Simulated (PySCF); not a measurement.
# CHF3, SMILES `FC(F)F`: electronic structure

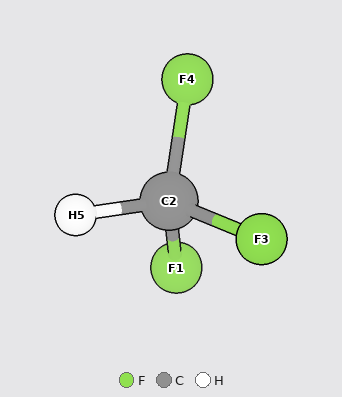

The molecule, with its atoms numbered as below. No frequency check shows the geometry to be a minimum.

Geometry (Å), atoms numbered from 1:

```
F1       0.0107   -1.2435    0.1283
C2      -0.0001   -0.0000   -0.3371
F3      -1.0822    0.6125    0.1283
F4       1.0716    0.6310    0.1282
H5      -0.0008    0.0000   -1.4409
```

## 1. Bonding charge

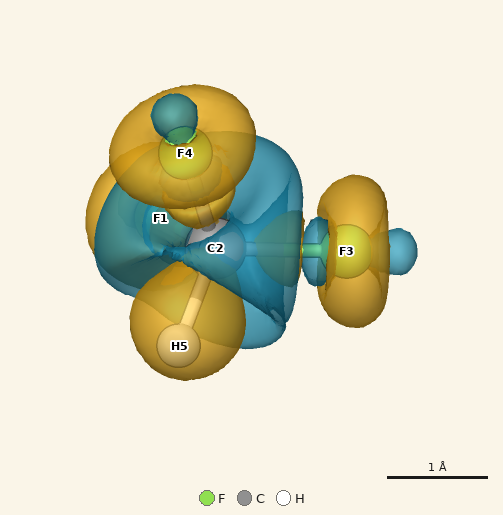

Deformation density (molecule less spherical, spin-averaged free atoms at the same positions), surfaces at ±0.07 e/Å³; yellow: gain, teal: loss.

PySCF calculation, PBE0/def2-SVPD, gas phase; geometry: GFN2-xTB.

Q: How much density has each bond gained at its critical point, relative to the free atoms?

A: C2–H5: +0.88 e/Å³ at the bond critical point (bond length 1.10 Å). C2–F3, F1–C2 and C2–F4: +0.14 e/Å³ at the bond critical point (bond length 1.33 Å). In all, 1.1 electrons gather in the regions of gain relative to the promolecule. A small or negative value marks a very polar bond, one between electron-rich atoms, whose free-atom densities already overlap strongly, a long bond to a heavier atom, or a closed-shell contact such as a hydrogen bond.

Q: Where do the Hirshfeld charges lie?

A: The highest Hirshfeld charge is on C2 (+0.23 e), the lowest on F1, F3 and F4 (−0.10 e).

## 2. Bond critical points

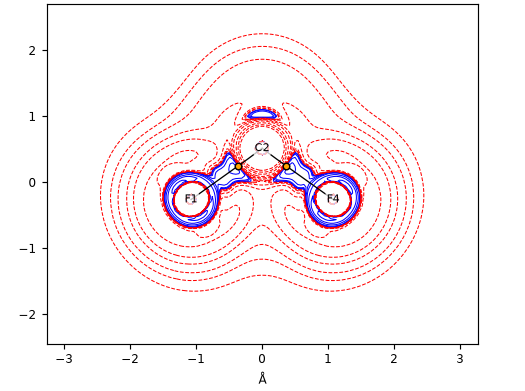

Negative Laplacian of the density (−∇²ρ) in the plane of F1, C2 and F4 (solid blue lines positive, dashed red lines negative, contours at ±0.02 to ±8 a.u.), with bond paths and bond critical points (dots).

Q: Sort the bonds in the plane by the sign of ∇²ρ at their critical points.

A: Concentrated (∇²ρ < 0): F1–C2 and C2–F4 (−0.13 a.u.). At none is it depleted.

Q: Where along F1–C2 does the critical point lie?

A: 0.88 Å from F1 and 0.45 Å from C2.

## 3. Local ionisation energy

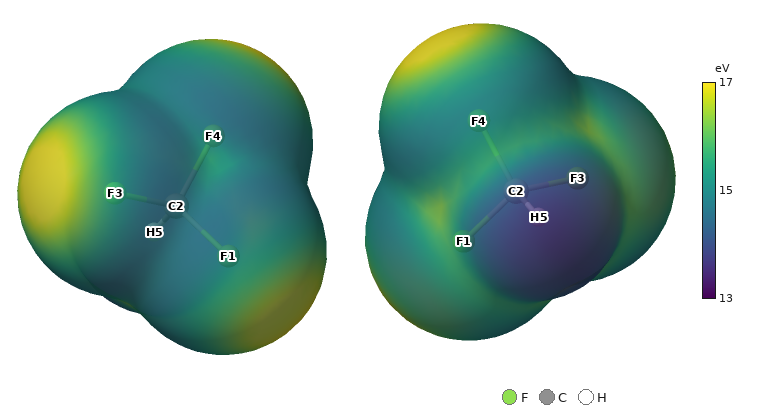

Average local ionisation energy on the surface of electron density 0.001 a.u. (back view left, front view right).

Q: Locate the minima of the map.

A: The lowest value is 13.3 eV, 1.3 Å from H5. Further minima include 14.4 eV, 1.7 Å from F1, and at like points elsewhere. For comparison, the highest occupied orbital lies at −11.5 eV.

Q: What volume does the surface enclose, and what is the dipole moment?

A: About 55 Å³; the dipole moment is 1.6 D.

## 4. Excited states

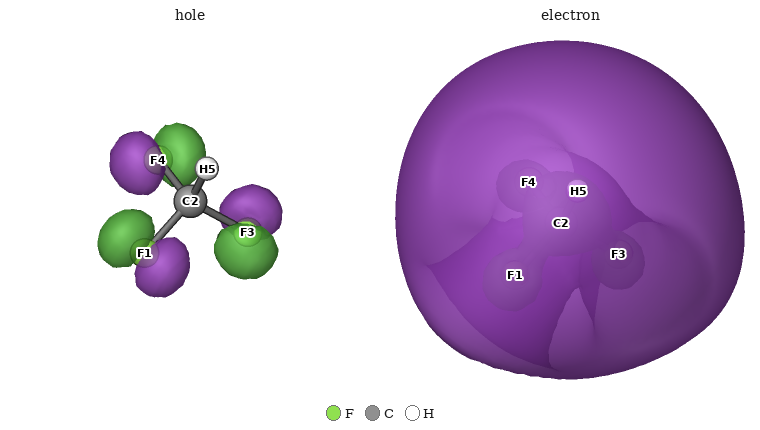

Leading natural transition orbital pair of S₂ (TDA singlet states); the surfaces enclose about 78 % of each orbital's density.

Computed with PySCF, ωB97X/def2-SVPD, geometry: GFN2-xTB.

Q: Give its energy and the atoms that hole and electron lie on.

A: 12.28 eV (101 nm), f = 0.000 (dark), diffuse (Rydberg-like) orbital; the leading pair carries 94 %; hole on F1, F3 and F4 (32 % each), electron on H5 (30 %), C2 (21 %) and F1, F3 and F4 (16 % each) (atom shares of so diffuse an orbital are rough); their centroids lie 1.0 Å apart. In canonical orbitals it is mainly HOMO−1 → LUMO (91 %). The HOMO–LUMO gap is 16.76 eV.

## 5. Removing or adding an electron

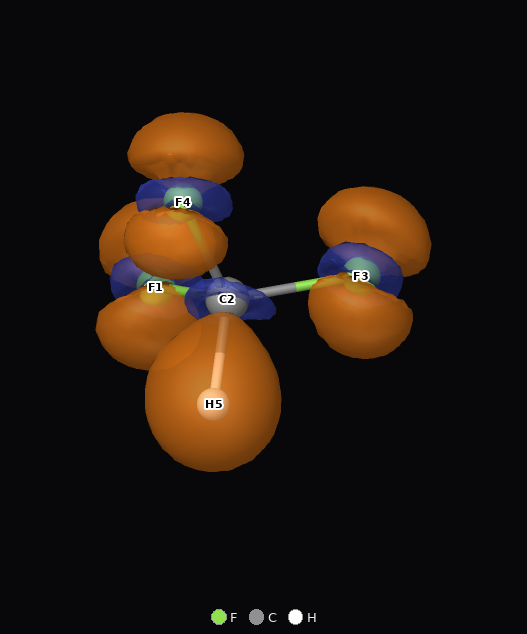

Fukui function f⁻ = ρ(N) − ρ(N−1) at fixed geometry, surfaces at ±0.06 e/Å³ (orange positive, blue negative).

Computed with PySCF, PBE0/def2-SVP, geometry: GFN2-xTB.

Q: Which atoms respond most to the removal of an electron?

A: f⁻ (Hirshfeld-condensed) is largest on F1, F3 and F4 (0.22 each), H5 (0.20) and C2 (0.15); the vertical ionisation energy is 14.26 eV. Condensed values hint at sites of electrophilic attack but needn't mark the atom that reacts. Shares this close don't rank the sites. Orbital relaxation makes it negative in places (0.11 e in all).

## 6. Localised orbitals

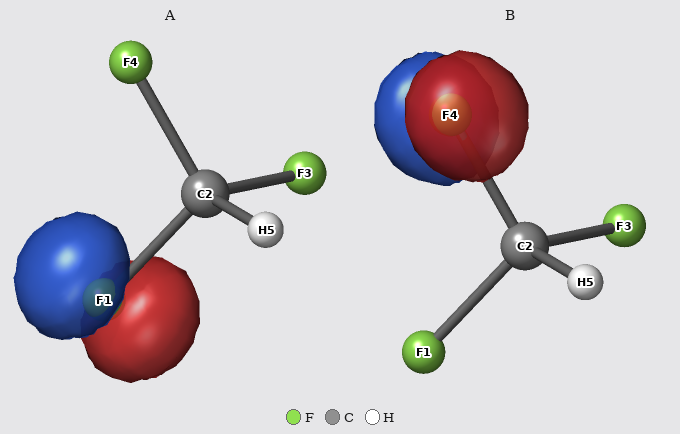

Pipek–Mezey orbitals, occupied; each surface holds about 70 % of the orbital's density. Energies are diagonal elements of the Fock matrix.

Level of theory: CAM-B3LYP/def2-TZVP (PySCF), at a geometry from GFN2-xTB.

Q: Name the orbitals, with their atomic make-up and energies.

A: By panel:
- A: lone pair on F1 (p-type) (F1 96 %; −15.0 eV)
- B: lone pair on F4 (p-type) (F4 97 %; −14.8 eV)

Q: How do all the valence pairs divide up?

A: 13 pairs: 9 lone pairs and 4 σ bonds.

## 7. Stretching a bond

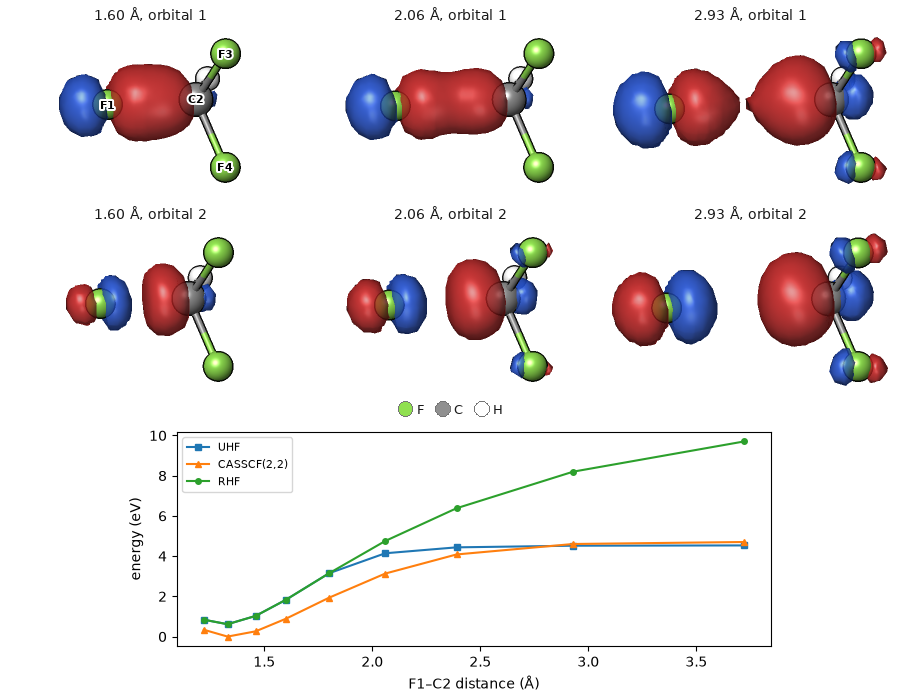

Rigid stretch of the F1–C2 bond. The two CASSCF(2,2) natural orbitals nearest half filling (orbital 1 the more occupied). Below: energies along the scan, from the lowest point of the three curves.

Computed with PySCF, def2-SVPD basis, geometry: GFN2-xTB.

Q: How do the occupations change along the stretch?

A: 1.60 Å: 1.95 and 0.05; 2.06 Å: 1.81 and 0.19; 2.93 Å: 1.26 and 0.74. At the longest distance computed (3.72 Å) they are 1.06 and 0.94, and the effective number of unpaired electrons is 2.0.

Q: Where does the UHF solution part from RHF?

A: Between 1.80 Å (⟨S²⟩ = 0, the two coincide) and 2.06 Å (⟨S²⟩ = 0.67); at 3.72 Å ⟨S²⟩ is 1.01 and UHF lies 5.2 eV below RHF.

Q: How much energy does the stretch cost?

A: By CASSCF, 4.7 eV from the lowest point of the scan (1.33 Å) to 3.72 Å; RHF gives 9.1 eV from its own lowest point. The fragments aren't relaxed and dynamic correlation is missing, so this isn't a bond dissociation energy.

Cost: 5 timed runs behind this (inputs of 5 atoms) took 9.3 s to 2.7 min of wall time each (median 35 s), on one thread of Intel Xeon Platinum 8259CL (Skylake/Cascade Lake). The hosts were shared with other jobs.
